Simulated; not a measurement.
The neutral bohrium atom; electrons: [Rn] 5f14 6d5 7s2 (high spin). It is put inside a hard spherical wall of varying radius. Theory: scalar-relativistic Kohn-Sham, PBEsol, spin-polarised, spherical densities, finite nucleus (computed with the in-house radial solver). Wanted, and plotted below: the outer orbital energies (spin up), on a scale that is linear within ±10 eV and logarithmic beyond.

The levels rise as the wall closes in: 6d↑ goes from −5.33 eV at 20 bohr to 81.6 eV at 2 bohr and passes zero between 6 and 4 bohr. On compression 6d↑ drops below 7s↑ between 4 and 3 bohr; the level of higher l rises less. The fastest to rise is 7p↑ (by 208.3 eV), the slowest 6p↑ (by 65.8 eV): the wall presses hardest on the most extended orbitals.

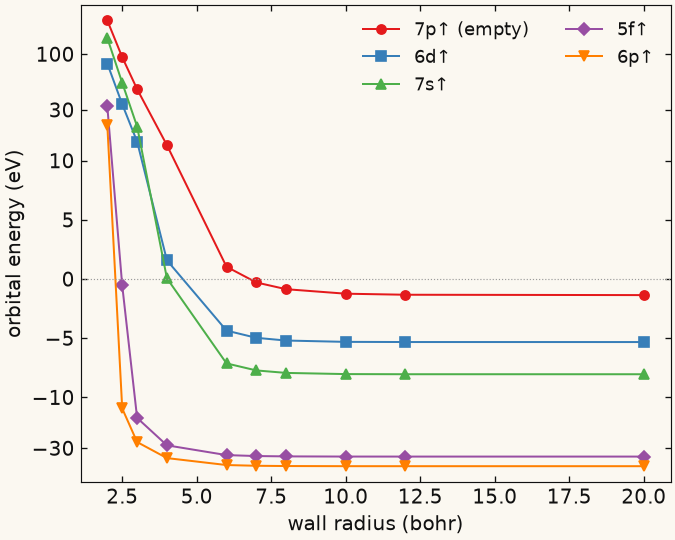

Cost: 10 timed runs behind this took 0.37 to 0.52 s of wall time each (median 0.43 s), on one thread (processor not recorded).
